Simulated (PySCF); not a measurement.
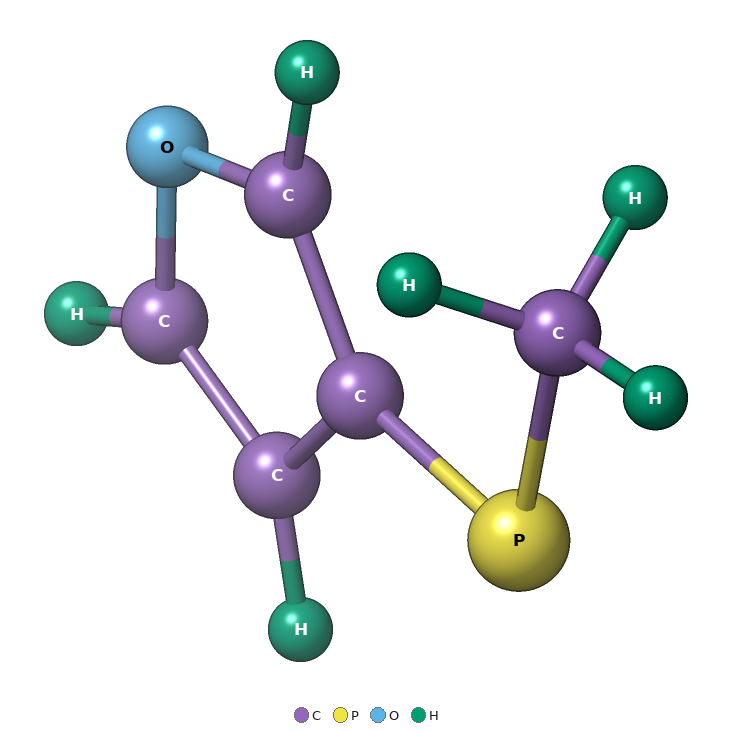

Charge −1, singlet. The computed structure is the end point of a GFN2-xTB optimisation. No frequency run is at hand to confirm it as a minimum. Properties computed with CAM-B3LYP/def2-SVPD, gas phase (PySCF 2.14.0).

### Estimate the mean static polarisability.

104.2 bohr³.

### Estimate the HOMO energy (Kohn–Sham orbital).

−0.19 eV.

The geometry is semi-empirical. Around P such bond lengths and angles can be off by a tenth of an ångström or more and by several degrees, and values that hang on the shape move with them.

Time and hardware: the TDDFT CAM-B3LYP/def2-SVPD run behind this (13 atoms in its input) took 74 s on one thread (processor not recorded).
